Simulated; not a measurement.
**C2H3N3 (1H-1,2,4-triazole): B3LYP/6-31G(d) (spherical functions)**

Aim: the electronic atomisation energy of C2H3N3 (1H-1,2,4-triazole) at B3LYP/6-31G* (spherical functions), from 4 runs. 

The results are computed with an electronic-structure code.

53 further runs of the same task are left out: 53 set aside as unsound or not needed. Runs told in other sessions of the task aren't counted.

### 1 The structure to begin with

C2H3N3: 8 atoms, total charge 0, spin state singlet. SMILES: `c1nc[nH]n1`. The coordinates come from a PBE0-D4/def2-TZVP relaxation.

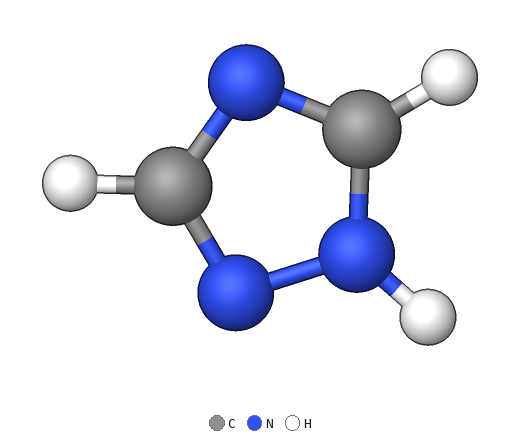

The structure, seen from a chosen angle (carbon grey, nitrogen blue, hydrogen white).

### 2 A single-point energy at B3LYP/6-31G(d) (spherical functions)

in.yaml

```yaml
basis:
  gaussian: {orbitals: 6-31G_st_-spherical.json}
crystal:
  periodic: [false, false, false]
  atoms:
    - {symbol: C, position_ang: [-0.530960, 1.103010, -0.164660]}
    - {symbol: "N", position_ang: [0.765900, 0.955480, 0.199070]}
    - {symbol: C, position_ang: [0.902380, -0.348850, 0.256780]}
    - {symbol: "N", position_ang: [-0.258410, -0.940460, -0.057820]}
    - {symbol: "N", position_ang: [-1.193820, -0.021370, -0.332430]}
    - {symbol: H, position_ang: [-1.000220, 2.063970, -0.309960]}
    - {symbol: H, position_ang: [1.798670, -0.892590, 0.514800]}
    - {symbol: H, position_ang: [-0.483540, -1.919190, -0.105790]}
hamiltonian: {xc: {name: B3LYP}}
accuracy: high
output: {orbitals: {seedname: orbitals}}
```

The basis set 6-31G* is read from a file made from the Basis Set Exchange's data (not shown).

Launch:

```console
dft run in.yaml --threads 1 --pin off --max-ram 3480MiB --events-out events.jsonl --progress --plain --runs-dir runs
```

Output:

```text
Warning: RAYON_NUM_THREADS=1 ignored (pool sized by the plan → 1); use --threads N
Functional definition: B3LYP
  name "B3LYP"
  parameter a0 = 0.2
  parameter ax = 0.72
  parameter ac = 0.81
  exchange = (1 - a0 - ax)*slater_x + ax*b88_x + a0*exact_x
  correlation = (1 - ac)*vwn_rpa_c + ac*lyp_c
1858 factors; integrals over basis functions are off by at most 3.4e-9 eV
mean field evaluation 1: about -6586.8166 eV, gradient 4.5e1 eV
mean field evaluation 2: about -6584.2048 eV, gradient 5.8e1 eV
mean field evaluation 4: about -6591.4942 eV, gradient 3.4e0 eV
mean field evaluation 8: about -6591.7677 eV, gradient 1.4e-1 eV
mean field evaluation 16: about -6591.7678 eV, gradient 4.7e-5 eV
mean field -6591.76780769 eV, -242.2429988718 hartree, gradient 1.0e-8 eV, S^2 0.000000; 0 other end points of the search recorded, 0 dependent functions left out
reference -6591.76783636 eV, -242.2429999255 hartree; 18, 18 occupied and 58, 58 virtual orbitals, 1858 factors
Total energy: -6591.76783636 eV, -242.2429999255 hartree
```

Wall time 6.3 s (1 thread of Arm Neoverse V1, shared host); peak memory 0.23 GiB.

### 3 The C atom

input.yaml

```yaml
crystal:
  periodic: [false, false, false]
  atoms:
    - symbol: C
      position_ang: [0.000000, 0.000000, 0.000000]
basis:
  gaussian:
    orbitals: 6-31G_st_-spherical.json
magnetization:
  spin_polarized: true
  initial_magnetization: 2
hamiltonian:
  xc: {name: B3LYP}
accuracy: high
```

The basis set 6-31G* is read from a file made from the Basis Set Exchange's data (not shown).

Run the same way, it converges to -37.84469 Eh (log not shown).

### 4 The H atom, same level

job.yaml

```yaml
crystal:
  periodic: [false, false, false]
  atoms:
    - {symbol: H, position_ang: [0.000000, 0.000000, 0.000000]}
basis:
  gaussian:
    orbitals: "6-31G*"
hamiltonian:
  xc: {name: B3LYP}
accuracy: high
magnetization:
  spin_polarized: true
  initial_magnetization: 1
```

Run the same way, it converges to -0.50027 Eh (log not shown).

### 5 The N atom, same level

job.yaml

```yaml
crystal:
  periodic: [false, false, false]
  atoms:
    - {symbol: N, position_ang: [0.000000, 0.000000, 0.000000]}
basis:
  gaussian:
    orbitals: 6-31G_st_-spherical.json
accuracy: high
magnetization:
  spin_polarized: true
  initial_magnetization: 3
hamiltonian:
  xc: {name: B3LYP}
```

The basis set 6-31G* is read from a file made from the Basis Set Exchange's data (not shown).

Run the same way, it converges to -54.58288 Eh (log not shown).

### 6 Summary of results

At B3LYP/6-31G* (spherical functions):

| quantity | value |
| --- | --- |
| molecule: total energy | -242.24300 Eh |
| molecule: HOMO energy | -7.38 eV |
| molecule: LUMO energy | 0.27 eV |
| molecule: HOMO–LUMO gap | 7.65 eV |
| C atom: total energy | -37.84469 Eh |
| C atom: ⟨S²⟩ | 2.002 |
| H atom: total energy | -0.50027 Eh |
| H atom: ⟨S²⟩ | 0.750 |
| N atom: total energy | -54.58288 Eh |
| N atom: ⟨S²⟩ | 3.752 |
| electronic atomisation energy | 35.488 eV |

Taking the molecule apart into free atoms costs 35.49 eV (3424 kJ/mol), before zero-point energy and without spin-orbit coupling.
